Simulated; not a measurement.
# Ag(110) / 3.5 Å vacuum / Au(110) under bias, part 2 of 2

Wanted: I(V), the biased transmission and the potential profile of Ag(110) / 3.5 Å vacuum / Au(110).

unnamed code; plane-wave DFT, PBE, PAW files; density and current solved under bias between two reservoirs (Landauer), atoms on ideal sites; PAW set soft_1 (the session's first sound run).

So far. Step 2 (The bias sweep): The biased cycles converged, and the potential of a lead differs from one period to the next by at most 124 meV, more than the few hundredths of an eV wanted.

## 3. Slope of the curve

s

This step: plane-wave DFT, PBE, PAW files; density and current solved under bias between two reservoirs (Landauer), differences of the sweep; PAW set soft_1.

The dI/dV by differences by bias:

```csv
bias (V),dI/dV by differences (G0 a cell)
-1.200,0.390
-0.400,0.459
0.400,0.461
1.200,0.408
```

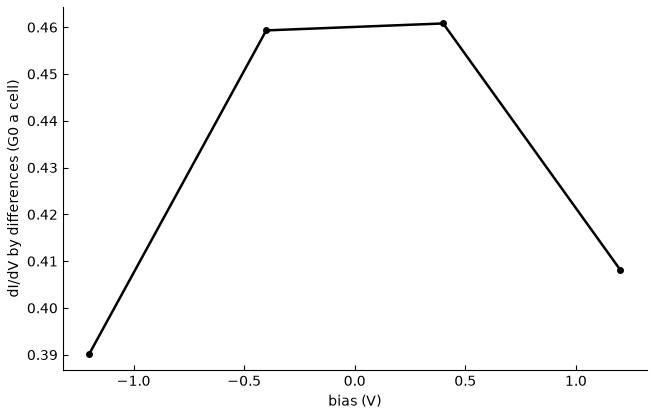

dI/dV by differences, plotted against bias.

Rectification, by row:

```csv
|V| (V),I(+V) / |I(-V)|
0.8,1.003
1.6,1.023
```

## 4. The same junction, with changed settings

A repeat with a changed input, to see how far the result depends on it.

n

This step: plane-wave DFT, PBE, PAW files; density and current solved under bias between two reservoirs (Landauer), atoms on ideal sites; changed: output.current_voltage.bias = [0.8, -1.5, 1.6], output.current_voltage.kmesh = [21, 15]; PAW set soft_1.

Input file input.yaml:

```yaml
crystal:
  lattice:
    - [2.8893797293, 0.0, 0.0]
    - [0.0, 4.0862, 0.0]
    - [0.0, 0.0, 63.5954220133]
  atoms:
    - { symbol: Ag, position: [0.0, 0.0, 0.1100708161] }
    - { symbol: Ag, position: [0.5, 0.5, 0.1327877007] }
    - { symbol: Ag, position: [0.0, 0.0, 0.1555045853] }
    - { symbol: Ag, position: [0.5, 0.5, 0.17822147] }
    - { symbol: Ag, position: [0.0, 0.0, 0.2009383546] }
    - { symbol: Ag, position: [0.5, 0.5, 0.2236552392] }
    - { symbol: Ag, position: [0.0, 0.0, 0.2463721238] }
    - { symbol: Ag, position: [0.5, 0.5, 0.2690890085] }
    - { symbol: Ag, position: [0.0, 0.0, 0.2918058931] }
    - { symbol: Ag, position: [0.5, 0.5, 0.3145227777] }
    - { symbol: Ag, position: [0.0, 0.0, 0.3372396623] }
    - { symbol: Ag, position: [0.5, 0.5, 0.359956547] }
    - { symbol: Ag, position: [0.0, 0.0, 0.3826734316] }
    - { symbol: Ag, position: [0.5, 0.5, 0.4053903162] }
    - { symbol: Ag, position: [0.0, 0.0, 0.4281072008] }
    - { symbol: Ag, position: [0.5, 0.5, 0.4508240855] }
    - { symbol: Ag, position: [0.0, 0.0, 0.4735409701] }
    - { symbol: Au, position: [0.0, 0.0, 0.5285763781] }
    - { symbol: Au, position: [0.5, 0.5, 0.5511609285] }
    - { symbol: Au, position: [0.0, 0.0, 0.5737454789] }
    - { symbol: Au, position: [0.5, 0.5, 0.5963300292] }
    - { symbol: Au, position: [0.0, 0.0, 0.6189145796] }
    - { symbol: Au, position: [0.5, 0.5, 0.6414991299] }
    - { symbol: Au, position: [0.0, 0.0, 0.6640836803] }
    - { symbol: Au, position: [0.5, 0.5, 0.6866682307] }
    - { symbol: Au, position: [0.0, 0.0, 0.709252781] }
    - { symbol: Au, position: [0.5, 0.5, 0.7318373314] }
    - { symbol: Au, position: [0.0, 0.0, 0.7544218818] }
    - { symbol: Au, position: [0.5, 0.5, 0.7770064321] }
    - { symbol: Au, position: [0.0, 0.0, 0.7995909825] }
    - { symbol: Au, position: [0.5, 0.5, 0.8221755328] }
    - { symbol: Au, position: [0.0, 0.0, 0.8447600832] }
    - { symbol: Au, position: [0.5, 0.5, 0.8673446336] }
    - { symbol: Au, position: [0.0, 0.0, 0.8899291839] }
kpoints:
  mp_grid: { grid: [7, 5, 1] }
hamiltonian:
  xc: pbe
  pseudopotentials: { kind: paw, paw: { folder: soft_1 } }
scf:
  occupations: { method: fermi_dirac, width: 0.1 }
  max_iter: 80
output:
  current_voltage:
    leads: [[7, 9], [24, 26]]
    bias: [0.8, -1.5, 1.6]
    kmesh: [21, 15]
    de: 0.036
    electrode_ends: [16, 17]
  write_potential: true
  write_density: true
  volumetric_format: npy
```

Launch:

```bash
$ dft run input.yaml --threads 4 --pin off --max-ram 15360MiB --backend cpu --events-out ev --progress --plain --runs-dir out
```

Numbers of over 12 decimals in the logs are rounded to 6 here.

What it wrote:

```text
[...]
Crystal: 34 atoms, lattice volume = 750.845 Å³
Basis set: ecut = 420 eV, 14657 PW (Γ)
Bands: 388, of which v1, the nominal top of the filled ones, is band 323 counted from 1 (322 counted from 0)
Symmetry: 4 space group operations
[...]
k-points: 12 of 35
[...]
SCF iter   1: F=—  HF=-352616.966638 eV  |F-HF|=—  |Δ(HF+E_count)|=         —  Δρ=6.02e-2  dr2=1.44e2  ethr=3.10e-3  ⟨swp⟩=5.7  Hψ=16038  notcnv=0  defer=194
[...]
SCF iter  10: F=-352608.428851 eV  HF=-352608.428851 eV  |F-HF|=3.57e-8  |Δ(HF+E_count)|=   7.09e-8  Δρ=1.65e-6  dr2=5.58e-8  ethr=1.55e-11  ⟨swp⟩=13.2  Hψ=25622  notcnv=0
SCF 1 converged in 10 iterations: F = -352608.428851 eV  dr2 = 5.58e-8
[...]
bias +0 V, iteration  1: dr2 1.13e-1 eV, mean Fermi level 13.5629 eV
bias +0 V, iteration  2: dr2 1.21e-2 eV, mean Fermi level 13.5567 eV
bias +0 V, iteration  3: dr2 4.65e-4 eV, mean Fermi level 13.5614 eV
bias +0 V, iteration  4: dr2 9.36e-5 eV, mean Fermi level 13.5622 eV
bias +0 V, iteration  5: dr2 7.13e-6 eV, mean Fermi level 13.5628 eV
bias +0 V, iteration  6: dr2 3.10e-7 eV, mean Fermi level 13.5631 eV
bias +0 V, iteration  7: dr2 2.12e-8 eV, mean Fermi level 13.5632 eV
bias +0.8 V, iteration  1: dr2 1.13e2 eV, mean Fermi level 13.5704 eV
bias +0.8 V, iteration  2: dr2 8.29e0 eV, mean Fermi level 13.5585 eV
bias +0.8 V, iteration  3: dr2 2.78e-1 eV, mean Fermi level 13.5621 eV
bias +0.8 V, iteration  4: dr2 3.29e-3 eV, mean Fermi level 13.5618 eV
bias +0.8 V, iteration  5: dr2 3.53e-4 eV, mean Fermi level 13.5619 eV
bias +0.8 V, iteration  6: dr2 7.66e-5 eV, mean Fermi level 13.5625 eV
bias +0.8 V, iteration  7: dr2 6.53e-6 eV, mean Fermi level 13.5623 eV
bias +0.8 V, iteration  8: dr2 1.08e-6 eV, mean Fermi level 13.5623 eV
bias +0.8 V, iteration  9: dr2 1.33e-7 eV, mean Fermi level 13.5623 eV
bias +0.8 V, iteration 10: dr2 9.25e-9 eV, mean Fermi level 13.5623 eV
bias -1.5 V, iteration  1: dr2 9.47e-1 eV, mean Fermi level 13.5442 eV
bias -1.5 V, iteration  2: dr2 1.52e-1 eV, mean Fermi level 13.5419 eV
bias -1.5 V, iteration  3: dr2 4.67e-3 eV, mean Fermi level 13.5422 eV
bias -1.5 V, iteration  4: dr2 5.63e-3 eV, mean Fermi level 13.5463 eV
bias -1.5 V, iteration  5: dr2 1.31e-4 eV, mean Fermi level 13.5437 eV
bias -1.5 V, iteration  6: dr2 3.05e-5 eV, mean Fermi level 13.5437 eV
bias -1.5 V, iteration  7: dr2 1.13e-6 eV, mean Fermi level 13.5436 eV
bias -1.5 V, iteration  8: dr2 1.72e-7 eV, mean Fermi level 13.5436 eV
bias -1.5 V, iteration  9: dr2 1.80e-8 eV, mean Fermi level 13.5436 eV
bias +1.6 V, iteration  1: dr2 2.16e0 eV, mean Fermi level 13.5538 eV
bias +1.6 V, iteration  2: dr2 2.08e-1 eV, mean Fermi level 13.5497 eV
bias +1.6 V, iteration  3: dr2 1.36e-2 eV, mean Fermi level 13.5498 eV
bias +1.6 V, iteration  4: dr2 8.07e-3 eV, mean Fermi level 13.5549 eV
bias +1.6 V, iteration  5: dr2 2.76e-4 eV, mean Fermi level 13.5520 eV
bias +1.6 V, iteration  6: dr2 2.37e-5 eV, mean Fermi level 13.5518 eV
bias +1.6 V, iteration  7: dr2 2.87e-6 eV, mean Fermi level 13.5517 eV
bias +1.6 V, iteration  8: dr2 3.80e-7 eV, mean Fermi level 13.5517 eV
bias +1.6 V, iteration  9: dr2 2.03e-8 eV, mean Fermi level 13.5517 eV
transmission: 240 of 2376 steps passed
transmission: 479 of 2376 steps passed
[...]
transmission: 2640 of 2640 steps passed
[...]
SCF converged after 10 iterations
Free energy (F): -352608.428851 eV
[...]
Internal energy: -352608.166343 eV  (E = F + TS)
E sigma→0 (E₀):  -352608.297597 eV
Entropy (-TS):   -0.262508 eV (-7.721 meV/atom)
Fermi energy:    13.549678 eV
[...]
--- Band table (eV; the first three rows and the last of 12) ---
  k-point 0: bands = [... 319 lower, 11.9519, 11.9636, 12.1613, 12.5845, 12.9198, 13.4350, 13.8078, 14.3752, ... 61 higher]
  k-point 1: bands = [... 319 lower, 11.8277, 11.8436, 12.1144, 12.5779, 12.6521, 12.9522, 13.2746, 13.2989, ... 61 higher]
  k-point 2: bands = [... 319 lower, 11.5374, 11.6754, 11.6763, 11.6986, 11.7794, 11.7824, 11.7960, 11.8755, ... 61 higher]
  k-point 11: bands = [... 319 lower, 14.4833, 14.7586, 14.9079, 15.0075, 15.1483, 15.4470, 15.5723, 15.6095, ... 61 higher]
--- Current–voltage curve ---
[...]
electrodes : end at 30.12 and 33.62 Å
  density    : 408 bands, filled at a thermal energy of 1.000e-1 eV; current at 300 K
[...]
+0      0.0000e0                   -             0.0000e0        0.0000e0     +0.000            0.00e0           92.2   7
      +0.8     2.8686e-5                   -            2.8683e-5       7.6030e-9     +0.573           1.67e-2          107.4   10
      -1.5    -4.9897e-5                   -           -4.9894e-5       1.9777e-9     -1.105          -2.78e-2          112.0   9
[...]
At 0 V the conductance is 3.7008e-5 S, 3.1345e14 S/m².
```

The job ended after 30 min (4 threads of Intel Xeon Platinum 8488C (Sapphire Rapids), shared host; peak memory 7 GiB; 1.8 h of CPU time).

This step gave:

```
conductance at 0 V                        : 3.13e14 S/m²
conductance at 0 V per cell               : 0.4776 G₀
current at 0.8 V                          : 2.87e-5 A
current at -1.5 V                         : -4.99e-5 A
voltage drop at -1.5 V                    : -1.105 V
current at 1.6 V                          : 5.38e-5 A
I/V at the lowest positive bias, per cell : 0.4628 G₀
```

Cell area 11.807 Å². Current through one cell, I against bias:

```csv
bias (V),"current through one cell, I (μA)"
-1.50,-49.9
0.00,0
0.80,28.7
1.60,53.8
```

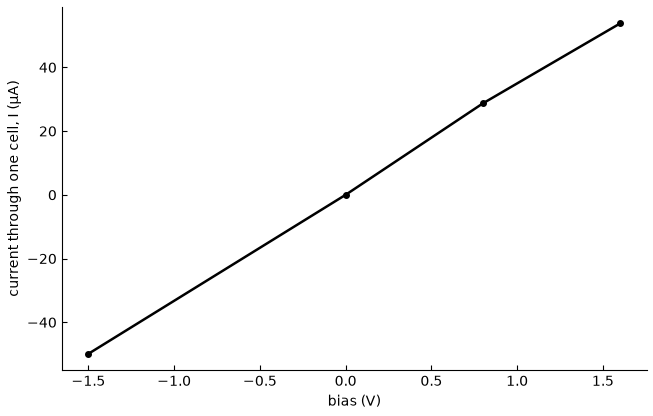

Current through one cell, I against bias.

Curves for up to five of the biases; the window between the two Fermi levels is ±V/2. The transmission per spin, zone mean by energy, zero at the mean Fermi level; read off at these points:

```csv
energy (eV),0 V,0.8 V,-1.5 V,1.6 V
-1.00,-,-,0.297,0.336
-0.80,-,-,0.339,0.352
-0.60,-,0.393,0.370,0.379
-0.40,-,0.419,0.386,0.387
-0.20,0.459,0.440,0.413,0.412
0.00,0.484,0.469,0.440,0.435
0.20,0.491,0.482,0.456,0.457
0.25,0.509,0.501,0.436,0.466
0.40,-,0.509,0.463,0.480
0.60,-,0.531,0.483,0.487
0.80,-,-,0.502,0.494
1.00,-,-,0.515,0.515
```

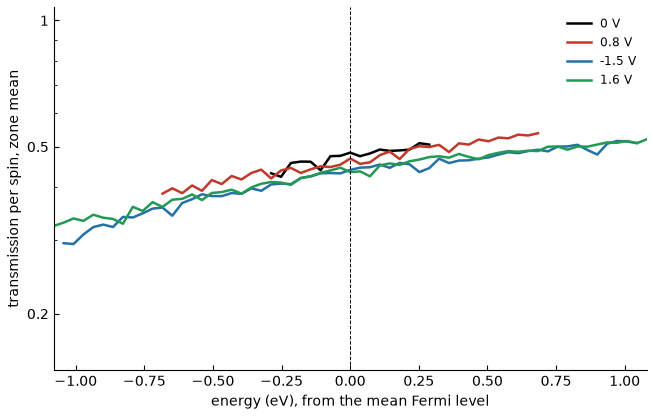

Transmission per spin, zone mean against energy.

The open channels of the leads at 0 V, zone mean by energy, zero at the Fermi level:

```csv
energy (eV),channels left,channels right
-0.288,1.35,1.34
-0.252,1.34,1.34
-0.216,1.32,1.36
-0.180,1.34,1.36
-0.144,1.34,1.36
-0.108,1.34,1.36
-0.072,1.41,1.38
-0.036,1.42,1.39
0.000,1.41,1.46
0.036,1.43,1.45
0.072,1.43,1.46
0.108,1.46,1.43
0.144,1.44,1.45
0.180,1.43,1.44
0.216,1.39,1.43
0.252,1.41,1.43
0.288,1.39,1.44
```

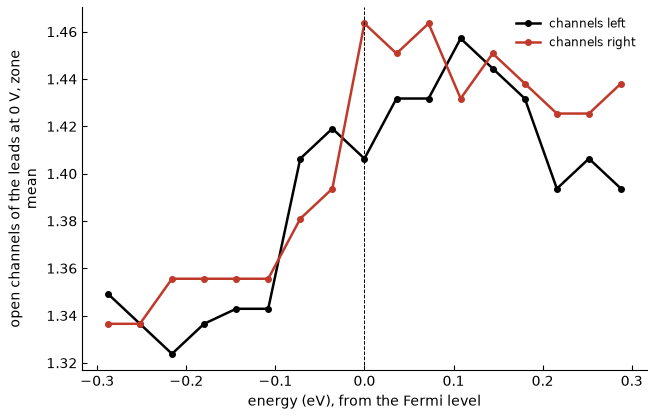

Open channels of the leads at 0 V, zone mean, plotted against energy.

Hartree potential energy less that at 0 V, planar mean against z:

```csv
z (Å),0.8 V (eV),-1.5 V (eV),1.6 V (eV)
0.0,-0.00758,-0.0220,-0.0187
2.5,0.165,-0.341,0.327
5.0,0.331,-0.648,0.659
7.5,0.385,-0.738,0.766
10.0,0.376,-0.726,0.748
12.5,0.353,-0.689,0.707
15.0,0.322,-0.641,0.651
17.5,0.301,-0.608,0.611
20.0,0.306,-0.604,0.614
22.5,0.287,-0.541,0.588
25.0,0.283,-0.530,0.581
27.5,0.276,-0.459,0.572
30.0,0.270,-0.323,0.569
32.5,-0.153,0.414,-0.231
35.0,-0.242,0.503,-0.466
37.5,-0.260,0.526,-0.525
40.0,-0.277,0.532,-0.576
42.5,-0.289,0.561,-0.602
45.0,-0.299,0.568,-0.623
47.5,-0.324,0.588,-0.676
50.0,-0.354,0.630,-0.731
52.5,-0.377,0.676,-0.772
55.0,-0.387,0.701,-0.787
57.5,-0.385,0.693,-0.785
60.0,-0.255,0.436,-0.515
62.5,-0.0832,0.118,-0.170
```

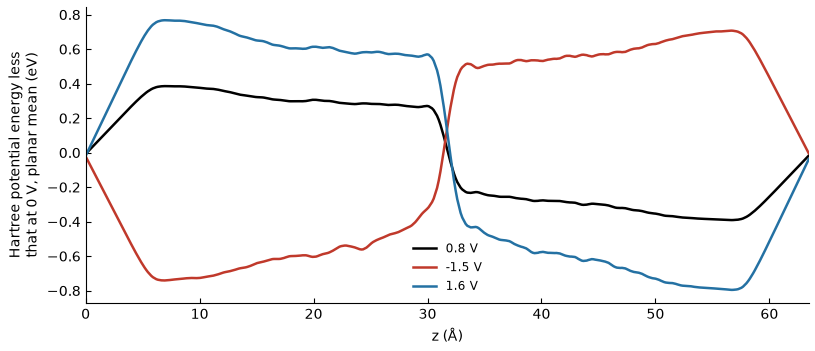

Hartree potential energy less that at 0 V, planar mean, plotted against z.

With the changed settings the conductance at 0 V moves by -0.44 % from the earlier run's 3.1e14 S/m².

## 5. Results

```
conductance at 0 V        : 3.1e14 S/m²
current density at -1.6 V : -4.46e14 A/m²
current density at -0.8 V : -2.41e14 A/m²
current density at 0.8 V  : 2.42e14 A/m²
current density at 1.6 V  : 4.56e14 A/m²
voltage drop at 1.6 V     : 1.18 V
```

In words: The junction passes 4.6e14 A/m² at 1.6 V and has a conductance of 3.1e14 S/m² at 0 V. With 0.48 G0 per surface cell the junction passes 34 % of the leads' 1.4 channels, far from deep tunnelling. 73.9 % of the bias falls between the cuts in the two leads at 1.6 V, the rest at the reservoirs. From 0.8 to 1.6 V in size, I/V changes by a factor of 0.94 on the positive branch (near linear) and 0.92 on the negative one (near linear). At ±1.6 V the two directions differ by 2.3 % (2.7 % on the half mesh), too little to show a rectification. The leads' potential fails to repeat by up to 124 meV, more than the few hundredths of an eV wanted. On every other k-point the current differs by up to 3.1 % (at -1.6 V), a sign, though no proof, that the mesh serves. Spin-orbit coupling is left out, which matters for Au.

[Logs are printed without paths, hosts, clocks, repeated set-up lines and the standing remarks that a program may print on its own settings, such as how far it seeks lower states.]

[Hosts, paths, dates, database ids (printed as entryN), source tags and the programs' standing remarks are cut or masked in the printed files.]
